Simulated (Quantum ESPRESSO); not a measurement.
# NbN(001), 4 layers against a metal electrode: a series in the charge of the slab, part 2 of 4

What law, if any, do the results for NbN(001), 4 layers against a metal electrode follow against the charge of the slab?

Quantum ESPRESSO 7.5; plane-wave DFT, PBE, GBRV ultrasoft pseudopotentials.

So far. Step 2 (Variable-cell relaxation of the reference):  The last row is no step: it is a fresh SCF in the final cell with a new plane-wave basis, +0 meV from the row before.

**3. Relaxing the ions of the reference**

What the set-up leaves free in this member is relaxed.

System of this step: NbN(001), 4 layers. The cell holds 8 atoms: 4 Nb and 4 N. Cell: a = 3.123 Å, b = 3.123 Å, c = 21.647 Å, α = 90.0°, β = 90.0°, γ = 90.0°. It derives from NbN. Vacuum lies along c.

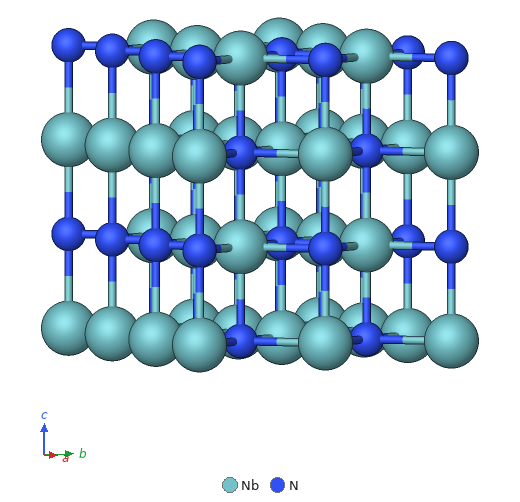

The cell of this step (niobium teal, nitrogen blue). 3×2×1 cells are drawn. Some periodic images of atoms are drawn too.

Input file ref.relax.in:

```
&control
  prefix = 'ref.relax'
  outdir = './out'
  pseudo_dir = './pseudo'
  nstep = 40
  forc_conv_thr = 0.001
  calculation = 'relax'
/
&system
  ibrav = 0
  nat = 8
  ntyp = 2
  ecutwfc = 40
  ecutrho = 200
  occupations = 'smearing'
  smearing = 'mv'
  degauss = 0.02
/
&electrons
  conv_thr = 1e-08
  mixing_beta = 0.4
  electron_maxstep = 120
  mixing_mode = 'local-TF'
/
&ions
/
ATOMIC_SPECIES
  Nb  92.9064  nb_pbe_v1.uspp.F.UPF
  N   14.0070  n_pbe_v1.2.uspp.F.UPF
CELL_PARAMETERS angstrom
  3.12287028000000 0.00000000000000 0.00000000000000
  0.00000000000000 3.12287028000000 0.00000000000000
  0.00000000000000 0.00000000000000 21.64719315848416
ATOMIC_POSITIONS crystal
  Nb  0.000000000000 0.000000000000 0.346740638003
  N   0.500000000000 0.500000000000 0.346740638003
  Nb  0.500000000000 0.500000000000 0.448913546001
  N   0.000000000000 0.000000000000 0.448913546001
  Nb  0.000000000000 0.000000000000 0.551086453999
  N   0.500000000000 0.500000000000 0.551086453999
  Nb  0.500000000000 0.500000000000 0.653259361997
  N   0.000000000000 0.000000000000 0.653259361997
K_POINTS automatic
  10 10 1 0 0 0
```

Launch:

```console
> OMP_NUM_THREADS=1 mpirun -n 4 pw.x -nk 4 -in ref.relax.in > ref.relax.out
```

What it wrote:

```text
[banner, memory and clock lines left out]
Program PWSCF v.7.5 starts

          URL

     Message from routine setup:
     using ibrav=0 with symmetry is DISCOURAGED, use correct ibrav instead

     G-vector sticks info

     bravais-lattice index     =            0
     lattice parameter (alat)  =       5.9014  a.u.
     unit-cell volume          =    1424.6431 (a.u.)^3
     number of atoms/cell      =            8
     number of atomic types    =            2
     number of electrons       =        72.00
     number of Kohn-Sham states=           43
     kinetic-energy cutoff     =      40.0000  Ry
     charge density cutoff     =     200.0000  Ry
     scf convergence threshold =      1.0E-08
     mixing beta               =       0.4000
     number of iterations used =            8  local-TF  mixing
     energy convergence thresh.=      1.0E-04
     force convergence thresh. =      1.0E-03
     Exchange-correlation= SLA  PW   PBE  PBE
                           (   1   4   3   4   0   0   0)
     nstep                     =           40

     celldm(1)=   5.901370  celldm(2)=   0.000000  celldm(3)=   0.000000
     celldm(4)=   0.000000  celldm(5)=   0.000000  celldm(6)=   0.000000

     crystal axes: (cart. coord. in units of alat)
               a(1) = (   1.000000   0.000000   0.000000 )
               a(2) = (   0.000000   1.000000   0.000000 )
               a(3) = (   0.000000   0.000000   6.931826 )

     reciprocal axes: (cart. coord. in units 2 pi/alat)
               b(1) = (  1.000000  0.000000  0.000000 )
               b(2) = (  0.000000  1.000000  0.000000 )
               b(3) = (  0.000000  0.000000  0.144262 )

     PseudoPot. # 1 for Nb read from file:
     ./pseudo/nb_pbe_v1.uspp.F.UPF
     Pseudo is Ultrasoft + core correction, Zval = 13.0
     Generated by new atomic code, or converted to UPF format
     Using radial grid of  887 points,  6 beta functions with:
                l(1) =   0
                l(2) =   0
                l(3) =   1
                l(4) =   1
                l(5) =   2
                l(6) =   2
     Q(r) pseudized with  6 coefficients,  rinner =    1.000   1.000   1.000
                                                       1.000   1.000

     PseudoPot. # 2 for N  read from file:
     ./pseudo/n_pbe_v1.2.uspp.F.UPF
     Pseudo is Ultrasoft + core correction, Zval =  5.0
     Generated by new atomic code, or converted to UPF format
     Using radial grid of  729 points,  4 beta functions with:
                l(1) =   0
                l(2) =   0
                l(3) =   1
                l(4) =   1
     Q(r) pseudized with  8 coefficients,  rinner =    0.900   0.900   0.900

     atomic species   valence    mass     pseudopotential
     Nb               13.00    92.90640     Nb( 1.00)
     N                 5.00    14.00700     N ( 1.00)

     16 Sym. Ops., with inversion, found ( 8 have fractional translation)

   Cartesian axes

     site n.     atom                  positions (alat units)
         1        Nb     tau(   1) = (   0.0000000   0.0000000   2.4035457  )
         2        N      tau(   2) = (   0.5000000   0.5000000   2.4035457  )
         3        Nb     tau(   3) = (   0.5000000   0.5000000   3.1117906  )
         4        N      tau(   4) = (   0.0000000   0.0000000   3.1117906  )
         5        Nb     tau(   5) = (   0.0000000   0.0000000   3.8200354  )
         6        N      tau(   6) = (   0.5000000   0.5000000   3.8200354  )
         7        Nb     tau(   7) = (   0.5000000   0.5000000   4.5282802  )
         8        N      tau(   8) = (   0.0000000   0.0000000   4.5282802  )

     number of k points=    21  Marzari-Vanderbilt smearing, width (Ry)=  0.0200
                       cart. coord. in units 2pi/alat
        k(    1) = (   0.0000000   0.0000000   0.0000000), wk =   0.0200000
        k(    2) = (   0.0000000   0.1000000   0.0000000), wk =   0.0800000
        k(    3) = (   0.0000000   0.2000000   0.0000000), wk =   0.0800000
        k(    4) = (   0.0000000   0.3000000   0.0000000), wk =   0.0800000
        k(    5) = (   0.0000000   0.4000000   0.0000000), wk =   0.0800000
        k(    6) = (   0.0000000  -0.5000000   0.0000000), wk =   0.0400000
        k(    7) = (   0.1000000   0.1000000   0.0000000), wk =   0.0800000
        k(    8) = (   0.1000000   0.2000000   0.0000000), wk =   0.1600000
        k(    9) = (   0.1000000   0.3000000   0.0000000), wk =   0.1600000
        k(   10) = (   0.1000000   0.4000000   0.0000000), wk =   0.1600000
        k(   11) = (   0.1000000  -0.5000000   0.0000000), wk =   0.0800000
        k(   12) = (   0.2000000   0.2000000   0.0000000), wk =   0.0800000
        k(   13) = (   0.2000000   0.3000000   0.0000000), wk =   0.1600000
        k(   14) = (   0.2000000   0.4000000   0.0000000), wk =   0.1600000
        k(   15) = (   0.2000000  -0.5000000   0.0000000), wk =   0.0800000
        k(   16) = (   0.3000000   0.3000000   0.0000000), wk =   0.0800000
        k(   17) = (   0.3000000   0.4000000   0.0000000), wk =   0.1600000
        k(   18) = (   0.3000000  -0.5000000   0.0000000), wk =   0.0800000
        k(   19) = (   0.4000000   0.4000000   0.0000000), wk =   0.0800000
        k(   20) = (   0.4000000  -0.5000000   0.0000000), wk =   0.0800000
        k(   21) = (  -0.5000000  -0.5000000   0.0000000), wk =   0.0200000

     Dense  grid:    68089 G-vectors     FFT dimensions: (  30,  30, 192)

     Smooth grid:    48689 G-vectors     FFT dimensions: (  24,  24, 180)

     Check: negative core charge=   -0.000001

     Initial potential from superposition of free atoms

     starting charge      71.9890, renormalised to      72.0000

     negative rho (up, down):  3.014E-03 0.000E+00
     Starting wfcs are   68 randomized atomic wfcs

     per-process dynamical memory:    84.3 Mb

     Self-consistent Calculation

     iteration #  1     ecut=    40.00 Ry     beta= 0.40
     Davidson diagonalization with overlap
     ethr =  1.00E-02,  avg # of iterations =  2.0

     negative rho (up, down):  8.638E-04 0.000E+00

     total energy              =    -552.70761739 Ry
     estimated scf accuracy    <       5.23122037 Ry

     iteration #  2     ecut=    40.00 Ry     beta= 0.40
     Davidson diagonalization with overlap
     ethr =  7.27E-03,  avg # of iterations =  1.5

     negative rho (up, down):  1.377E-04 0.000E+00

     total energy              =    -552.44324274 Ry
     estimated scf accuracy    <       1.48562853 Ry

     iteration #  3     ecut=    40.00 Ry     beta= 0.40
     Davidson diagonalization with overlap
     ethr =  2.06E-03,  avg # of iterations =  3.1
[...]
Davidson diagonalization with overlap
     ethr =  8.46E-09,  avg # of iterations =  2.0

     negative rho (up, down):  3.497E-03 0.000E+00

     total energy              =    -552.79431899 Ry
     estimated scf accuracy    <       0.00000465 Ry

     iteration #  7     ecut=    40.00 Ry     beta= 0.40
     Davidson diagonalization with overlap
     ethr =  6.46E-09,  avg # of iterations =  4.2

     negative rho (up, down):  3.499E-03 0.000E+00

     total energy              =    -552.79431941 Ry
     estimated scf accuracy    <       0.00000017 Ry

     iteration #  8     ecut=    40.00 Ry     beta= 0.40
     Davidson diagonalization with overlap
     ethr =  2.31E-10,  avg # of iterations =  4.3

     negative rho (up, down):  3.521E-03 0.000E+00

     total energy              =    -552.79431936 Ry
     estimated scf accuracy    <       0.00000037 Ry

     iteration #  9     ecut=    40.00 Ry     beta= 0.40
     Davidson diagonalization with overlap
     ethr =  2.31E-10,  avg # of iterations =  3.8

     negative rho (up, down):  3.529E-03 0.000E+00

     total energy              =    -552.79431937 Ry
     estimated scf accuracy    <       0.00000005 Ry

     iteration # 10     ecut=    40.00 Ry     beta= 0.40
     Davidson diagonalization with overlap
     ethr =  7.59E-11,  avg # of iterations =  4.9

     negative rho (up, down):  3.557E-03 0.000E+00

     total energy              =    -552.79431935 Ry
     estimated scf accuracy    <       0.00000007 Ry

     iteration # 11     ecut=    40.00 Ry     beta= 0.40
     Davidson diagonalization with overlap
     ethr =  7.59E-11,  avg # of iterations =  3.4

     negative rho (up, down):  3.565E-03 0.000E+00

     total energy              =    -552.79431936 Ry
     estimated scf accuracy    <          5.9E-09 Ry

     iteration # 12     ecut=    40.00 Ry     beta= 0.40
     Davidson diagonalization with overlap
     ethr =  8.24E-12,  avg # of iterations =  5.3

     negative rho (up, down):  3.579E-03 0.000E+00

     total energy              =    -552.79431935 Ry
     estimated scf accuracy    <       0.00000003 Ry

     iteration # 13     ecut=    40.00 Ry     beta= 0.40
     Davidson diagonalization with overlap
     ethr =  8.24E-12,  avg # of iterations =  3.3

     negative rho (up, down):  3.581E-03 0.000E+00

     total energy              =    -552.79431935 Ry
     estimated scf accuracy    <          6.8E-09 Ry

     iteration # 14     ecut=    40.00 Ry     beta= 0.40
     Davidson diagonalization with overlap
     ethr =  8.24E-12,  avg # of iterations =  1.0

     negative rho (up, down):  3.582E-03 0.000E+00

     total energy              =    -552.79431935 Ry
     estimated scf accuracy    <       0.00000001 Ry

     iteration # 15     ecut=    40.00 Ry     beta= 0.40
     Davidson diagonalization with overlap
     ethr =  8.24E-12,  avg # of iterations =  4.6

     negative rho (up, down):  3.582E-03 0.000E+00

     total energy              =    -552.79431935 Ry
     estimated scf accuracy    <          4.6E-10 Ry

     iteration # 16     ecut=    40.00 Ry     beta= 0.40
     Davidson diagonalization with overlap
     ethr =  6.37E-13,  avg # of iterations =  4.4

     negative rho (up, down):  3.583E-03 0.000E+00

     End of self-consistent calculation

          k = 0.0000 0.0000 0.0000 (  6063 PWs)   bands (ev):

   -49.8464 -49.8225 -49.6884 -49.6653 -26.2561 -26.1459 -25.8495 -25.8495
   -25.7914 -25.7914 -25.7457 -25.5411 -25.5278 -25.5278 -25.4942 -25.4942
   -10.6617 -10.1590  -9.3680  -9.3012  -0.5629   0.8813   1.7246   1.8358
     1.8392   2.0711   2.0711   2.2060   2.6565   2.6565   3.4999   3.4999
     3.5335   3.5335   3.9470   4.5348   5.0266   5.0266   6.2898   6.3346
     6.3346   6.4577   6.7450

          k = 0.0000 0.1000 0.0000 (  6050 PWs)   bands (ev):

   -49.8380 -49.8152 -49.6877 -49.6657 -26.2444 -26.1668 -25.9307 -25.8923
   -25.8351 -25.7792 -25.6584 -25.6088 -25.5434 -25.5272 -25.4959 -25.4958
   -10.5312 -10.0458  -9.2497  -9.1868  -0.5800   0.5998   1.2372   1.5717
     1.7039   1.7402   1.7754   2.1544   2.1621   2.4937   3.0233   3.0641
     3.3773   3.6018   4.5761   5.0298   5.0671   5.0946   6.1307   6.2470
     6.6098   7.2961   7.3377

          k = 0.0000 0.2000 0.0000 (  6048 PWs)   bands (ev):

   -49.8149 -49.7953 -49.6866 -49.6680 -26.2421 -26.2214 -26.1215 -25.9992
   -25.7951 -25.7456 -25.6851 -25.6755 -25.5863 -25.5272 -25.5022 -25.4953
   -10.1762  -9.7436  -8.9277  -8.8760  -0.6574  -0.2727   0.5789   0.7335
     0.9540   1.1099   1.2392   1.4122   1.7117   2.0010   2.1340   2.1755
     4.1138   4.4116   5.2141   5.3469   5.5998   5.9366   6.1663   6.4463
     6.9584   8.1298   8.2330

          k = 0.0000 0.3000 0.0000 (  6078 PWs)   bands (ev):

   -49.7820 -49.7676 -49.6883 -49.6750 -26.3605 -26.3094 -26.2225 -26.1389
   -25.7726 -25.7382 -25.7119 -25.6992 -25.5674 -25.5323 -25.5261 -25.5170
    -9.6972  -9.3586  -8.4972  -8.4621  -1.2149  -0.9884  -0.2874   0.0154
     0.2532   0.3188   0.4169   0.8165   1.3405   1.3729   1.5151   1.7020
     5.2326   5.5902   5.7461   5.7862   6.4544   6.8027   6.8052   6.9895
     7.4607   8.4136   8.4479

          k = 0.0000 0.4000 0.0000 (  6062 PWs)   bands (ev):

   -49.7461 -49.7383 -49.6965 -49.6898 -26.4626 -26.4442 -26.2749 -26.2583
   -25.7777 -25.7063 -25.6779 -25.6536 -25.5728 -25.5710 -25.5458 -25.5415
    -9.2441  -9.0511  -8.1103  -8.0936  -1.8733  -1.6536  -0.7938  -0.6790
    -0.2040  -0.1290   0.0056   0.3894   0.8239   0.8415   1.3847   1.4794
     6.0163   6.3744   6.6568   6.9749   7.1038   7.2612   7.6625   7.7754
     7.9627   8.0111   8.1821

          k = 0.0000-0.5000 0.0000 (  6064 PWs)   bands (ev):

   -49.7145 -49.7145 -49.7128 -49.7128 -26.4977 -26.4977 -26.3058 -26.3058
   -25.7296 -25.7296 -25.6377 -25.6377 -25.5869 -25.5869 -25.5587 -25.5587
    -8.9922  -8.9922  -7.9459  -7.9459  -2.0348  -2.0348  -0.9866  -0.9866
    -0.3398  -0.3398   0.1015   0.1015   0.6517   0.6517   1.3651   1.3651
     6.6513   6.6513   7.0604   7.0604   7.7484   7.7484   7.7842   7.7842
     7.9139   7.9140   8.2246

          k = 0.1000 0.1000 0.0000 (  6053 PWs)   bands (ev):

   -49.8299 -49.8082 -49.6867 -49.6659 -26.2325 -26.1790 -25.9619 -25.8990
   -25.8662 -25.8377 -25.6232 -25.6096 -25.5625 -25.5609 -25.5248 -25.4805
   -10.4152  -9.9480  -9.1451  -9.0858  -0.5929   0.3871   1.0370   1.1817
     1.3179   1.5891   1.7646   1.7882   2.1597   2.2829   2.3298   2.5331
     3.8510   4.1856   4.7106   5.1139   5.4209   5.5582   6.1506   6.3178
     6.6733   7.4654   7.5406

          k = 0.1000 0.2000 0.0000 (  6072 PWs)   bands (ev):

   -49.8074 -49.7888 -49.6852 -49.6676 -26.2356 -26.2086 -26.1113 -25.9979
   -25.8522 -25.8332 -25.6769 -25.6741 -25.5752 -25.5557 -25.5397 -25.4866
   -10.1031  -9.6917  -8.8644  -8.8155  -0.6789  -0.3534   0.2410   0.6722
     0.8133   1.0176   1.3146   1.3171   1.6942   1.7966   1.9527   2.1387
     4.2737   4.8615   4.9228   5.7662   5.9663   6.0950   6.3051   6.6945
     7.1984   7.9773   8.2991

          k = 0.1000 0.3000 0.0000 (  6065 PWs)   bands (ev):

   -49.7754 -49.7617 -49.6863 -49.6736 -26.3429 -26.2885 -26.2111 -26.1315
   -25.8139 -25.8022 -25.7554 -25.6884 -25.5809 -25.5614 -25.5375 -25.5221
    -9.6918  -9.3767  -8.4999  -8.4663  -1.1470  -1.0647  -0.3557   0.0571
     0.2426   0.3529   0.6605   0.7965   1.3333   1.3700   1.6574   1.8039
     4.5489   5.6027   5.8201   6.1631   6.6809   6.9713   7.0278   7.3505
     7.5983   7.8087   8.0284

          k = 0.1000 0.4000 0.0000 (  6066 PWs)   bands (ev):

   -49.7409 -49.7334 -49.6936 -49.6872 -26.4414 -26.4215 -26.2624 -26.2463
   -25.7891 -25.7667 -25.7185 -25.6734 -25.5907 -25.5853 -25.5755 -25.5473
    -9.3140  -9.1392  -8.1847  -8.1682  -1.6825  -1.5916  -0.6600  -0.5178
    -0.1348   0.0649   0.1333   0.4576   0.8956   0.9322   1.5157   1.5948
     5.0540   5.9708   6.7024   6.9979   7.2850   7.3433   7.5833   7.6029
     8.0766   8.0880   8.3839

          k = 0.1000-0.5000 0.0000 (  6070 PWs)   bands (ev):

   -49.7105 -49.7105 -49.7090 -49.7090 -2
[key lines of the parts left out:]
the Fermi energy is     6.3389 ev
convergence has been achieved in  15 iterations
```

Run time: 7.6 min. Hardware: 4 MPI ranks of Intel Xeon Platinum 8488C (Sapphire Rapids), shared host; peak memory 0.66 GiB; 31 min of CPU time.

The steps of the relaxation:

```
step  energy less that of the first step (eV)  largest force (eV/Å)
   1                                   0.0000                2.4265
   2                                  -0.3468                1.8325
   3                                  -0.5961                0.8888
   4                                  -0.6973                1.0248
   5                                  -0.7381                0.7021
   6                                  -0.7676                0.4331
   7                                  -0.7894                0.1365
   8                                  -0.7915                0.1105
   9                                  -0.7928                0.1066
  10                                  -0.7940                0.0881
  11                                  -0.7946                0.0423
  12                                  -0.7949                0.0347
  13                                  -0.7950                0.0199
```

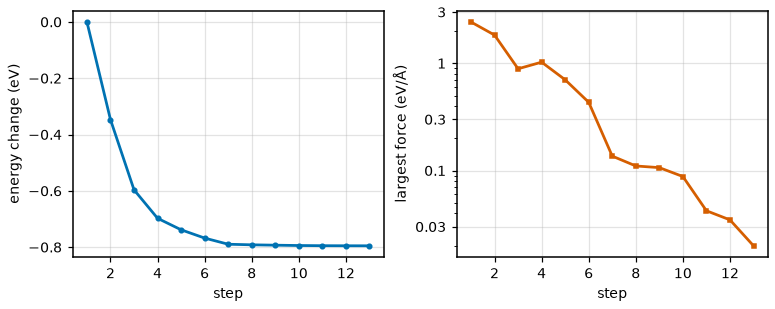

Energy and largest force along the relaxation.

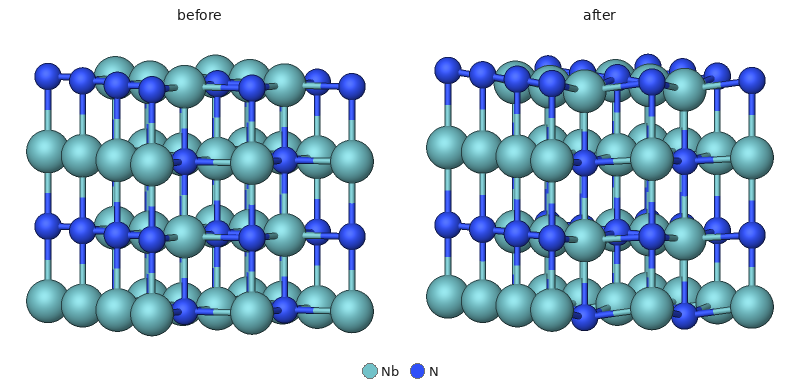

The structure before and after the relaxation, drawn at the same scale.

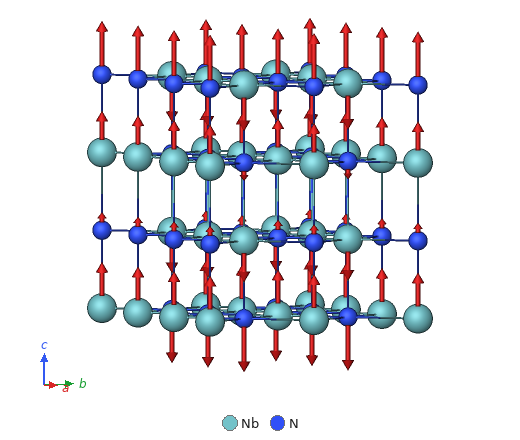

Displacements in the relaxation, exaggerated; the longest in the cell stands for 0.18 Å. 3×2×1 cells are drawn. Some periodic images of atoms are drawn too.

The atoms that moved most (Å):

```
atom     dx     dy      dz  length
  N2  0.000  0.000  -0.179   0.179
  N8  0.000  0.000   0.179   0.179
 Nb1  0.000  0.000   0.133   0.133
 Nb7  0.000  0.000  -0.133   0.133
 Nb5  0.000  0.000   0.115   0.115
 Nb3  0.000  0.000  -0.115   0.115
  N6  0.000  0.000  -0.040   0.040
  N4  0.000  0.000   0.040   0.040
```

The relaxation lowers the energy by 99 meV an atom.

Numbers from this step:

```
free energy  : -7521.1521 eV
Fermi energy : 6.337 eV
```

(Part 2 of 4 ends here.)

[Logs are printed without paths, hosts, clocks, repeated set-up lines and the standing remarks that a program may print on its own settings, such as how far it seeks lower states.]

[Hosts, paths, dates, database ids (printed as entryN), source tags and the programs' standing remarks are cut or masked in the printed files.]

[Maps of the electrostatic potential energy from the unnamed code leave out the sawtooth potential of an applied field or a dipole correction, so their vacuum need not be flat; planar profiles and work functions include it.]
